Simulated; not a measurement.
# The stack of 1T-TaO2 under 2H-MoSSe, upper layer turned by 180° between two gates

Aim: screening and gap of the neutral stack of 1T-TaO2 under 2H-MoSSe, upper layer turned by 180° between oppositely charged gates.

Calculated with an electronic-structure code; plane-wave DFT, PBE-D3(BJ), built-in PAW, in the first sound run; inputs show where later runs differ.

## (1) The starting structure

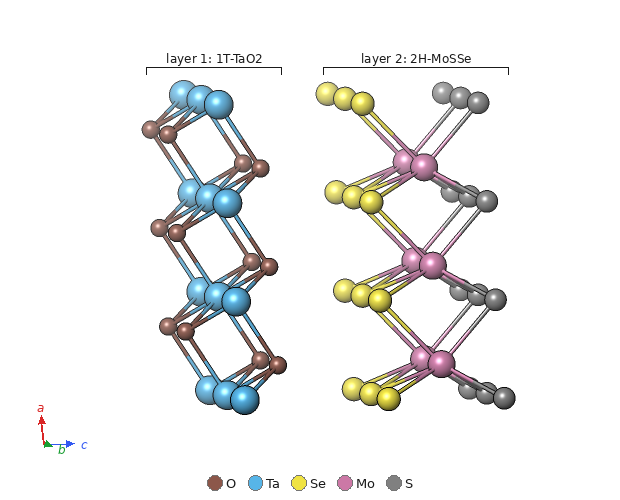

The cell as given, from the side, with the c axis across the page (oxygen brown, tantalum blue, selenium yellow, molybdenum pink, sulfur grey). 3×2×1 cells are drawn. Bonds to atoms that aren't drawn are left out. Some periodic images of atoms are drawn too.

The cell holds 6 atoms: 2 O, 1 Ta, 1 Se, 1 Mo and 1 S. Cell: a = 3.217 Å, b = 3.217 Å, c = 48.646 Å, α = 90.0°, β = 90.0°, γ = 120.0°. Regions: layer 1: 1T-TaO2, 3 atoms (2 O and 1 Ta); layer 2: 2H-MoSSe, 3 atoms (1 Se, 1 Mo and 1 S). Vacuum lies along c.

## (2) Relaxation

The starting cell is a guess, so the in-plane lattice and the atoms are relaxed first, with the slab cut off from its images along the normal.

Input file input.yaml:

```yaml
crystal:
  lattice:
    - [3.217245, 0.0, 0.0]
    - [-1.6086225, 2.7862159002, 0.0]
    - [0.0, 0.0, 48.645641035]
  atoms:
    - { symbol: O, position: [0.6666666667, 0.3333333333, 0.4090808462] }
    - { symbol: Ta, position: [0.0, 0.0, 0.4342893706], spin: 1.0 }
    - { symbol: O, position: [0.3333333333, 0.6666666667, 0.459497895] }
    - { symbol: Se, position: [0.0, 0.0, 0.5211683743] }
    - { symbol: Mo, position: [0.3333333333, 0.6666666667, 0.5583438628] }
    - { symbol: S, position: [0.0, 0.0, 0.5909191538] }
  periodic: [true, true, false]
magnetization:
  spin_polarized: true
kpoints:
  mp_grid: { grid: [12, 12, 1] }
hamiltonian:
  xc: pbe
  dispersion: d3bj
scf:
  occupations: { method: fermi_dirac, width: 0.05 }
  convergence: { dr2_threshold: 1.0e-09 }
relax:
  f_tol: 0.004
  max_steps: 90
  cell: {}
output:
  write_potential: true
  write_density: true
  volumetric_format: npy
```

On the command line:

```sh
$ dft run input.yaml --threads 4 --pin off --max-ram 12288MiB --backend cpu --events-out ev --progress --plain --runs-dir out
```

Numbers of over 12 decimals in the logs are rounded to 6 here.

Output:

```text
Warning: relax.cell: scf.convergence.dr2_threshold = 1e-9 eV is looser than the 1.68938806265e-10 eV advised for a relaxation that steers and ends on the stress (1e-10 eV for each atom of the cell: 6, times the square of relax.cell.stress_2d_tol = 0.05 N/m over 18.8 Å (the atoms' height at the walk's start and 5 Å past either face), 2.653e-2 GPa, over a crystal's default 0.05). What an SCF threshold leaves in a stress goes as its square root, and in the free energy as the threshold itself, and one threshold admits the most on a small cell: [figures from the program's tests cut] Set scf.convergence.dr2_threshold to 1.68938806265e-10 eV or tighter. [rest of the remark cut]
Engine: dft, aarch64-unknown-linux-gnu
Pseudopotentials: kind: paw
Pseudopotential: O, paw, valence charge 6, recommended cutoff 420 eV (normal), O.paw
Pseudopotential: Ta, paw, valence charge 13, recommended cutoff 420 eV (normal), Ta.paw
Pseudopotential: Se, paw, valence charge 16, recommended cutoff 420 eV (normal), Se.paw
Pseudopotential: Mo, paw, valence charge 14, recommended cutoff 420 eV (normal), Mo.paw
Pseudopotential: S, paw, valence charge 6, recommended cutoff 420 eV (normal), S.paw
Functional definition: PBE
  parameter kappa = 0.804
  parameter beta = 0.066725
  exchange = pbe_x(kappa = kappa, mu = beta*pi^2/3)
  correlation = pbe_c(beta = beta)
Crystal: 6 atoms, lattice volume = 436.057 Å³
Basis set: ecut = 420 eV, 8671 PW (Γ), exchange–correlation on 48×48×720 points (8 copies of the dense FFT grid, shifted against one another)
Bands: 38, of which v1, the nominal top of the filled ones, is band 31 counted from 1 (30 counted from 0)
Symmetry: 6 space group operations
Space group: P3m1 (ITA 156), of the structure as read, at distance tolerance 7.6e-5 Å
Magnetic group: BNS 156.49 (UNI 1279), of the structure as read, at distance tolerance 7.6e-5 Å
k-points: 19 of 144 (time reversal used)
Non-local potential: O, projectors of the file, l = 0: 2, l = 1: 2, l = 2: 1
Non-local potential: Ta, projectors of the file, l = 0: 3, l = 1: 2, l = 2: 2, l = 3: 1
Non-local potential: Se, projectors of the file, l = 0: 2, l = 1: 2, l = 2: 3, l = 3: 1
Non-local potential: Mo, projectors of the file, l = 0: 3, l = 1: 2, l = 2: 2, l = 3: 1
Non-local potential: S, projectors of the file, l = 0: 2, l = 1: 2, l = 2: 2
PAW form: soft (Blöchl's): semilocal exchange-correlation on the pseudo side does not see the compensation charge
PAW one-centre angular grid: O, 110 points (default); XC on 64 Gauss nodes
PAW one-centre angular grid: Ta, 590 points (default); XC on 64 Gauss nodes
PAW one-centre angular grid: Se, 590 points (default); XC on 64 Gauss nodes
PAW one-centre angular grid: Mo, 590 points (default); XC on 64 Gauss nodes
PAW one-centre angular grid: S, 110 points (default); XC on 64 Gauss nodes
Initial density: superposition of atomic densities (neutral atoms: chi_scale 0, normalization atom)
Starting moments: Σ|m| = 1 μB on 1 of 6 sites
Initial wavefunctions: pseudopotential atomic-orbital guess
Functional: x = pbe(κ = 0.804, μ = 0.219515), c = pbe(β = 0.066725)
SCF iter   1: F=—  HF=-22403.142805 eV  |F-HF|=—  |Δ(HF+E_count)|=         —  Δρ=2.98e-2 (↑2.98e-2 ↓2.83e-2)  dr2=2.01e1  dr2_m=3.67e-2  M=0.598 μB ∫|m|=0.614 μB  β_m=0.30  ethr=3.10e-3  ⟨swp⟩=16.3  Hψ=9973  notcnv=0
Mixer restart at iter 1: flushing history
preconditioner: auto → LDOS  [metal: Δε(μ)=0.095 eV  Ē_g=8.281 eV  σ=0.050 eV  W_gap=0.44  n_scr=30 (ndim 8)  ℏωp=9.9 eV  f_vac=0.747  D(μ)=2.01/eV (n_scr^D=14)]
spin=Collinear: LDOS preconditioning applied to the charge; magnetization (m = ρ↑ − ρ↓) channel mixes plain (no charge-response kernel on spin).
SCF iter   2: F=—  HF=-22400.039908 eV  |F-HF|=—  |Δ(HF+E_count)|=    3.10e0  Δρ=1.54e-2 (↑1.54e-2 ↓1.43e-2)  dr2=5.16e0  dr2_m=1.76e-2  M=0.581 μB ∫|m|=0.600 μB  β_m=0.43  ethr=3.10e-3  ⟨swp⟩=4.1  Hψ=3428  notcnv=0  defer=65
SCF iter   3: F=—  HF=-22399.163395 eV  |F-HF|=—  |Δ(HF+E_count)|=   8.77e-1  Δρ=4.77e-3 (↑4.77e-3 ↓4.51e-3)  dr2=3.21e-1  dr2_m=4.01e-3  M=0.523 μB ∫|m|=0.545 μB  β_m=0.47  ethr=3.10e-3  ⟨swp⟩=4.0  Hψ=3210  notcnv=0  defer=73
SCF iter   4: F=—  HF=-22399.193246 eV  |F-HF|=—  |Δ(HF+E_count)|=   2.99e-2  Δρ=2.66e-3 (↑2.66e-3 ↓2.63e-3)  dr2=2.97e-1  dr2_m=1.80e-3  M=0.486 μB ∫|m|=0.501 μB  β_m=0.45  ethr=5.26e-4  ⟨swp⟩=4.0  Hψ=3159  notcnv=0  defer=76
SCF iter   5: F=—  HF=-22399.192969 eV  |F-HF|=—  |Δ(HF+E_count)|=         —  Δρ=1.89e-3 (↑1.89e-3 ↓1.50e-3)  dr2=1.22e-1  dr2_m=5.73e-3  M=0.356 μB ∫|m|=0.369 μB  β_m=0.45  ethr=4.87e-4  ⟨swp⟩=3.6  Hψ=2373  notcnv=0  defer=76
SCF iter   6: F=—  HF=-22399.191859 eV  |F-HF|=—  |Δ(HF+E_count)|=   1.11e-3  Δρ=1.01e-3 (↑1.01e-3 ↓9.10e-4)  dr2=1.53e-2  dr2_m=2.56e-3  M=0.320 μB ∫|m|=0.329 μB  β_m=0.44  ethr=1.99e-4  ⟨swp⟩=2.7  Hψ=2280  notcnv=0  defer=76
SCF iter   7: F=—  HF=-22399.191364 eV  |F-HF|=—  |Δ(HF+E_count)|=   4.95e-4  Δρ=7.45e-4 (↑7.45e-4 ↓6.87e-4)  dr2=4.24e-3  dr2_m=1.90e-3  M=0.295 μB ∫|m|=0.301 μB  β_m=0.68  ethr=2.51e-5  ⟨swp⟩=3.0  Hψ=2468  notcnv=0  defer=75
SCF iter   8: F=—  HF=-22399.192990 eV  |F-HF|=—  |Δ(HF+E_count)|=   1.63e-3  Δρ=4.19e-4 (↑3.89e-4 ↓4.19e-4)  dr2=8.43e-4  dr2_m=5.69e-4  M=0.226 μB ∫|m|=0.228 μB  β_m=0.66  ethr=6.95e-6  ⟨swp⟩=2.9  Hψ=2814  notcnv=0  defer=75
SCF iter   9: F=—  HF=-22399.193515 eV  |F-HF|=—  |Δ(HF+E_count)|=   5.24e-4  Δρ=2.46e-4 (↑2.23e-4 ↓2.46e-4)  dr2=1.43e-3  dr2_m=1.90e-4  M=0.170 μB ∫|m|=0.171 μB  β_m=0.69  ethr=1.38e-6  ⟨swp⟩=3.2  Hψ=3213  notcnv=0  defer=75
SCF iter  10: F=—  HF=-22399.193856 eV  |F-HF|=—  |Δ(HF+E_count)|=   3.41e-4  Δρ=1.60e-4 (↑1.55e-4 ↓1.60e-4)  dr2=1.03e-3  dr2_m=6.66e-5  M=0.112 μB ∫|m|=0.112 μB  β_m=0.61  ethr=1.38e-6  ⟨swp⟩=3.0  Hψ=3044  notcnv=0  defer=75
SCF iter  11: F=—  HF=-22399.193961 eV  |F-HF|=—  |Δ(HF+E_count)|=   1.06e-4  Δρ=9.34e-5 (↑9.34e-5 ↓7.64e-5)  dr2=1.85e-5  dr2_m=2.59e-5  M=0.035 μB ∫|m|=0.036 μB  β_m=0.71  ethr=1.38e-6  ⟨swp⟩=2.9  Hψ=3014  notcnv=0  defer=75
SCF iter  12: F=—  HF=-22399.193983 eV  |F-HF|=—  |Δ(HF+E_count)|=   2.21e-5  Δρ=5.13e-5 (↑5.13e-5 ↓5.05e-5)  dr2=9.41e-6  dr2_m=9.10e-6  M=0.012 μB ∫|m|=0.012 μB  β_m=0.86  ethr=3.03e-8  ⟨swp⟩=4.1  Hψ=3853  notcnv=0  defer=75
SCF iter  13: F=—  HF=-22399.193990 eV  |F-HF|=—  |Δ(HF+E_count)|=   6.35e-6  Δρ=2.19e-5 (↑2.19e-5 ↓2.01e-5)  dr2=1.31e-5  dr2_m=7.51e-7  M=-0.013 μB ∫|m|=0.013 μB  β_m=0.74  ethr=1.54e-8  ⟨swp⟩=3.7  Hψ=3404  notcnv=0  defer=75
[...]
relax step   9: F+E_penalty+E_count = -22400.08053796 eV  Δ(F+E_penalty+E_count) = -1.335e-4 eV  max|allowed force component| = 5.871e-3 eV/Å  Δτ_max = 0.0027 Å  P = -0.018 N/m  Ω = 420.959 Å³  energy of the carried Pulay correction = +1.094e-4 eV  fix = [c, alpha, beta]  reactions: c -0.000 N/m  (9 SCF iters, accepted)
relax step  10: F+E_penalty+E_count = -22400.08054572 eV  Δ(F+E_penalty+E_count) = -7.763e-6 eV  max|allowed force component| = 1.124e-2 eV/Å  Δτ_max = 0.0013 Å  P = -0.056 N/m  Ω = 420.931 Å³  energy of the carried Pulay correction = +1.203e-4 eV  fix = [c, alpha, beta]  (9 SCF iters, rejected (line search))
relax step  11: F+E_penalty+E_count = -22400.08056236 eV  Δ(F+E_penalty+E_count) = -2.440e-5 eV  max|allowed force component| = 9.925e-4 eV/Å  Δτ_max = 0.0007 Å  P = +0.001 N/m  Ω = 420.905 Å³  energy of the carried Pulay correction = +1.305e-4 eV  fix = [c, alpha, beta]  reactions: c +0.000 N/m  (8 SCF iters, accepted)
iter 1 solved again at ethr=7.12e-8 eV; its pass at ethr=3.10e-3 eV (dr2=4.34e-5 eV) is discarded
SCF iter   1: F=—  HF=-22400.080544 eV  |F-HF|=—  |Δ(HF+E_count)|=         —  Δρ=1.30e-6 (↑1.30e-6 ↓1.23e-6)  dr2=5.83e-9  dr2_m=1.47e-10  M=0.987 μB ∫|m|=0.997 μB  β_m=0.65  ethr=7.12e-8  ⟨swp⟩=7.3  Hψ=18506  notcnv=0
eigensolver tolerance schedule: the retry pair's looser diagonalisation over-reported the residual by 7444.03 of it (diagonalisation noise at 0.21 of the residual, at the tolerance the schedule requests for it); recorded, not acted on — ethr = c·dr2/N_el stays at c = 1.0e-1
spin=Collinear: LDOS preconditioning applied to the charge; magnetization (m = ρ↑ − ρ↓) channel mixes plain (no charge-response kernel on spin).
SCF iter   2: F=—  HF=-22400.080416 eV  |F-HF|=—  |Δ(HF+E_count)|=   1.28e-4  Δρ=5.42e-7 (↑5.42e-7 ↓5.38e-7)  dr2=6.05e-9  dr2_m=2.22e-11  M=0.987 μB ∫|m|=0.997 μB  β_m=0.41  ethr=9.57e-12  ⟨swp⟩=6.7  Hψ=6074  notcnv=0
SCF iter   3: F=—  HF=-22400.080416 eV  |F-HF|=—  |Δ(HF+E_count)|=   3.67e-9  Δρ=4.65e-7 (↑4.65e-7 ↓4.59e-7)  dr2=5.69e-9  dr2_m=2.00e-11  M=0.987 μB ∫|m|=0.997 μB  β_m=0.37  ethr=9.57e-12  ⟨swp⟩=3.1  Hψ=2224  notcnv=0
SCF iter   4: F=—  HF=-22400.080416 eV  |F-HF|=—  |Δ(HF+E_count)|=  9.46e-10  Δρ=3.00e-7 (↑3.00e-7 ↓2.91e-7)  dr2=3.32e-9  dr2_m=1.22e-11  M=0.987 μB ∫|m|=0.997 μB  β_m=0.32  ethr=9.33e-12  ⟨swp⟩=2.6  Hψ=1824  notcnv=0
SCF iter   5: F=—  HF=-22400.080416 eV  |F-HF|=—  |Δ(HF+E_count)|=  4.29e-10  Δρ=2.45e-7 (↑2.45e-7 ↓2.33e-7)  dr2=1.75e-9  dr2_m=6.63e-12  M=0.987 μB ∫|m|=0.997 μB  β_m=0.24  ethr=5.44e-12  ⟨swp⟩=2.9  Hψ=1936  notcnv=0
SCF iter   6: F=-22400.080416 eV  HF=-22400.080416 eV  |F-HF|=1.20e-10  |Δ(HF+E_count)|=  1.64e-10  Δρ=1.16e-7 (↑1.16e-7 ↓1.00e-7)  dr2=1.87e-10  dr2_m=3.89e-12  M=0.987 μB ∫|m|=0.997 μB  ethr=1.64e-12  ⟨swp⟩=14.7  Hψ=11668  notcnv=0
SCF 12 converged in 6 iterations: F = -22400.080416 eV  dr2 = 1.87e-10
relax step  12: F+E_penalty+E_count = -22400.08041592 eV  Δ(F+E_penalty+E_count) = +1.464e-4 eV  max|allowed force component| = 9.908e-4 eV/Å  Δτ_max = 0.0000 Å  P = -0.001 N/m  Ω = 420.905 Å³  fix = [c, alpha, beta]  reactions: c -0.000 N/m  stress off target by 8.24e-4 N/m on what of the cell is left free  SCF on the basis re-selected at this cell (its energy is not comparable with the rows above)  (6 SCF iters)
basis re-selected at this cell: Δ(F+E_penalty+E_count) = +1.464e-4 eV, ΔP = -0.002 N/m vs the last step (what re-selecting the basis moved, of the pressure what is left beyond the Pulay correction that the steps carried, after the strain that the cell walked since its last selection, with what the two solves' SCF thresholds leave and, on support functions, any second-order correction that the steps lacked; it is no m [...]
WARN: The output density's exchange-correlation potential varies sharply where the density is thin. Do not read a vacuum level from v_tot or v_xc, or from such a field of the output density. On a cell that repeats whose density bears no net charge and no dipole along the vacuum's axis use v_es (v_loc + v_h of the components); under efield.dipole_correction with no amplitude use v_es + v_field, which holds any externa [...]
SCF converged after 6 iterations
Magnetization: 0.9870 μB (30.9935 up, 30.0065 down)
Absolute magnetization: 0.9984 μB (∫|ρ↑−ρ↓|, with the PAW one-centre terms)
Spin contamination: 0.0032 ħ² per cell (⟨S²⟩ above its minimum at these occupations)
Per-site moments (μB) at R_I (Å): [(0.041018, 0.862453), (0.400952, 0.860380), (0.041789, 0.860380), (0.00167721, 1.036336), (0.00309107, 0.988465), (0.000125505, 0.988465)]
Free energy (F): -22400.080416 eV
Harris-Foulkes:  -22400.080416 eV  (|F-HF|=1.20e-10)
Internal energy: -22400.071824 eV  (E = F + TS)
E sigma→0 (E₀):  -22400.076120 eV
Entropy (-TS):   -0.008592 eV (-1.432 meV/atom)
Fermi energy:    -4.786212 eV
--- Per-component energies (eV) ---
  E_band       = -1734.550067
  E_kinetic    = 1384.540687
  E_local      = -354743.742634  (includes V_loc(G=0)·N_el)
  E_nonlocal   = -314.933752
  E_hartree    = 176430.616831
  E_xc         = -751.698021
  E_vxc        = -808.123911  (∫ρ·V_xc dr)
  E_paw        = -14425.129273  (= ΣΔE_a)
  E_vpaw       = -113.527969  (= ΣTr[D̂ρ^β])
  E_aug_tail   = 0.004610  (compensation charges beyond the density's cutoff)
  E_ewald      = 170021.972363
  E_disp       = -1.702633  (pairwise vdW)
  E_smearing   = -0.008592  (= −TS)
  E_closure    = 0.000000  (closes the sum)
  Σ components = -22400.080416   (vs F -22400.080416, Δ=0.00e0)
--- Forces (eV/Å), atoms counted from 1 ---
  atom   1  O      0.00000000     0.00000000    -0.00050440
  atom   2  Ta     0.00000000    -0.00000000    -0.00049050
  atom   3  O     -0.00000000    -0.00000000     0.00087232
  atom   4  Se     0.00000000     0.00000000    -0.00052092
  atom   5  Mo     0.00000000     0.00000000     0.00099083
  atom   6  S      0.00000000     0.00000000    -0.00034694
  max |Σ_I F_I| component: 3.93e-7 eV/Å
--- 2D stress c σ (N/m, compression-positive) ---
       -0.000824       0.000000       0.000000
       -0.000000      -0.000824      -0.000000
        0.000000      -0.000000      -0.000000
  P = ½ c Tr σ = -0.0008 N/m
--- Band table (eV; the first three rows and the last of 38) ---
  k-point 0 ↑: bands = [... 27 lower, -6.5994, -6.5994, -5.8608, -5.2793, -5.2793, -3.8981, -2.5778, -2.5778, ... 3 higher]
  k-point 1 ↑: bands = [... 27 lower, -6.7465, -6.5824, -5.8676, -5.2312, -5.0891, -3.7875, -2.7700, -2.6810, ... 3 higher]
  k-point 2 ↑: bands = [... 27 lower, -6.9833, -6.7394, -6.0131, -5.2009, -4.6323, -3.6268, -3.4064, -2.8782, ... 3 higher]
  k-point 18 ↓: bands = [... 27 lower, -8.6327, -7.8907, -5.5794, -4.1253, -3.7038, -3.1952, -3.1578, -2.8964, ... 3 higher]
  the weakly bound empty levels are not read free of the cell's end (no_gap_told)
--- Relaxed structure (10 steps of the walk, 9 accepted, 2 SCFs on fresh bases) ---
  F+E_penalty+E_count = -22400.08041592 eV   max|allowed force component| = 9.908e-4 eV/Å   (the final SCF, on the basis selected at the relaxed cell)
  cell:  # Å, volume = 420.9048 Å³
    - [3.160856, 0, 0]
    - [-1.580428, 2.737381, 0]
    - [0, 0, 48.645641035]
  atoms:
    - { symbol: O, position: [0.666667, 0.333333, 0.417372] }
    - { symbol: Ta, position: [-1.0065529216612558e-17, -1.850371707924004e-17, 0.438347] }
    - { symbol: O, position: [0.333333, 0.666667, 0.459109] }
    - { symbol: Se, position: [-1.3818338396352965e-17, -1.8503717079240077e-17, 0.518519] }
    - { symbol: Mo, position: [0.333333, 0.666667, 0.554014] }
    - { symbol: S, position: [-1.5122511765749045e-17, -1.8503717079240077e-17, 0.585939] }
```

It took 5.1 min on 4 threads of Arm Neoverse V1, shared host; peak memory 1.2 GiB; 20 min of CPU time.

Step by step:

| step | energy less that of the first step (eV) | largest force component (eV/Å) | volume (Å³) |
| --- | --- | --- | --- |
| 1 | 0.0000 | 2.8471 | 436.06 |
| 2 | -0.8341 | 0.8394 | 423.15 |
| 3 | -0.8830 | 0.2380 | 416.48 |
| 4 | -0.8882 | 0.1052 | 421.01 |
| 5 | -0.8885 | 0.0976 | 421.03 |
| 6 | -0.8909 | 0.0174 | 421.24 |
| 7 | -0.8910 | 0.0033 | 421.24 |
| 8* | -0.8864 | 0.0031 | 421.24 |
| 9 | -0.8865 | 0.0059 | 420.96 |
| 10 | -0.8866 | 0.0112 | 420.93 |
| 11 | -0.8866 | 0.0010 | 420.90 |
| 12* | -0.8864 | 0.0010 | 420.90 |

Relaxation steps marked * repeat the geometry before them on a plane-wave basis chosen anew for their cell, so energy and pressure can jump there. Relaxation step 10 was tried and not accepted.

The run keeps the 6 symmetry operations that it works with, so distortions that break them were not tested.

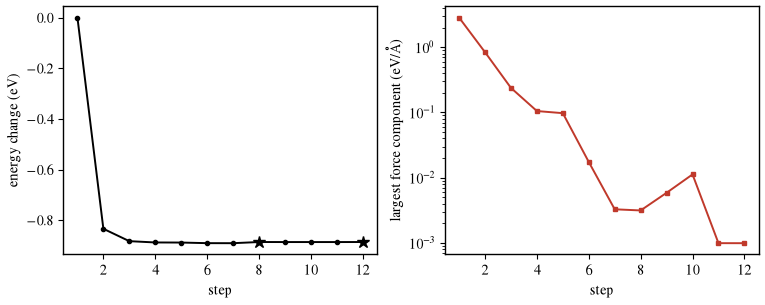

Energy and largest force along the relaxation. Stars mark steps on a basis chosen anew.

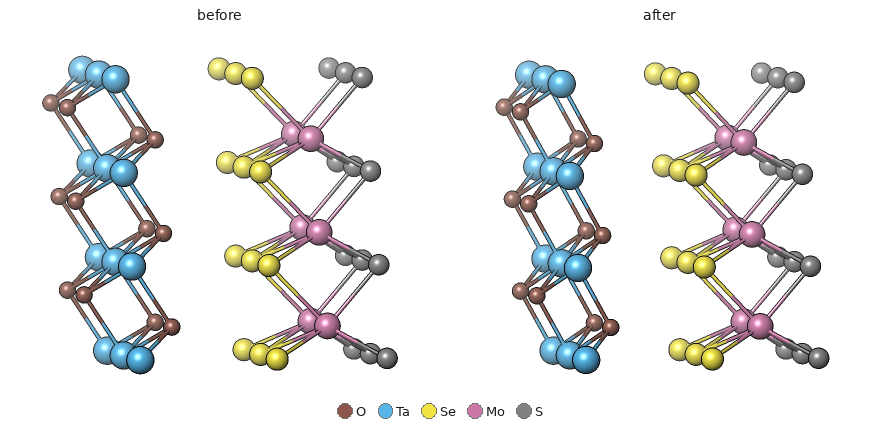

The structure before and after the relaxation, drawn at the same scale. Bonds to atoms that aren't drawn are left out.

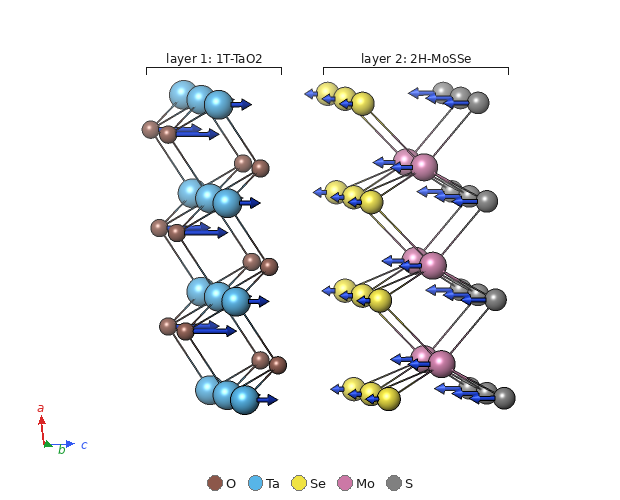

Displacements in the relaxation, exaggerated, measured against the changing cell; the longest in the cell stands for 0.40 Å. Bonds to atoms that aren't drawn are left out. 3×2×1 cells are drawn. Some periodic images of atoms are drawn too.

| cell as run | before | after | change |
| --- | --- | --- | --- |
| a (Å) | 3.217 | 3.161 | -1.8 % |
| b (Å) | 3.217 | 3.161 | -1.8 % |

The atoms that moved most (Å, along periodic axes as changes of fractional coordinates times the final cell, across vacuum about the mean position):

| atom | dx | dy | dz | length |
| --- | --- | --- | --- | --- |
| O1 | 0.000 | 0.000 | 0.403 | 0.403 |
| S6 | 0.000 | 0.000 | -0.242 | 0.242 |
| Mo5 | 0.000 | 0.000 | -0.211 | 0.211 |
| Ta2 | 0.000 | 0.000 | 0.197 | 0.197 |
| Se4 | 0.000 | 0.000 | -0.129 | 0.129 |
| O3 | 0.000 | 0.000 | -0.019 | 0.019 |

The relaxed structure:

```xyz
6
Lattice="3.1609 0.0000 0.0000 -1.5804 2.7374 0.0000 0.0000 0.0000 48.6456" Properties=species:S:1:pos:R:3
O     1.5804    0.9125   20.3033
Ta    0.0000    0.0000   21.3237
O     0.0000    1.8249   22.3337
Se    0.0000    0.0000   25.2237
Mo    0.0000    1.8249   26.9504
S     0.0000    0.0000   28.5034
```

This step gave:

| Quantity | Value |
| --- | --- |
| energy at zero smearing | -22400.0761 eV |
| total moment | 0.9870 μB |
| site moments | 0.04102, 0.4010, 0.04179, 0.001677, 0.003091, 1.26e-4 μB |

Site moment by atom:

| atom | site moment (μB) |
| --- | --- |
| O1 | 0.041 |
| Ta2 | 0.401 |
| O3 | 0.042 |
| Se4 | 0.002 |
| Mo5 | 0.003 |
| S6 | 0.000 |

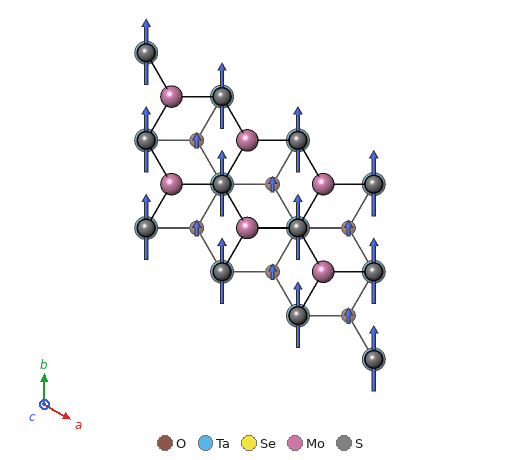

Site moment as arrows, the longest 0.401 μB. Up and down stand for the sign. Arrows give size and sign along the axis of quantisation, drawn up and down the page. Each arrow also spans its atom, so small moments look longer than they are. Bonds to atoms that aren't drawn are left out. 3×2×1 cells are drawn. Some periodic images of atoms are drawn too.

The lattice constant a goes from 3.217 to 3.161 Å.

[end of part 1 of 3]

[Logs are printed without paths, hosts, clocks, repeated set-up lines and the standing remarks that a program may print on its own settings, such as how far it seeks lower states.]

[Hosts, paths, dates, database ids (printed as entryN), source tags and the programs' standing remarks are cut or masked in the printed files.]

[Maps of the electrostatic potential energy from the program leave out the sawtooth potential of an applied field or a dipole correction, so their vacuum need not be flat; planar profiles and work functions include it.]
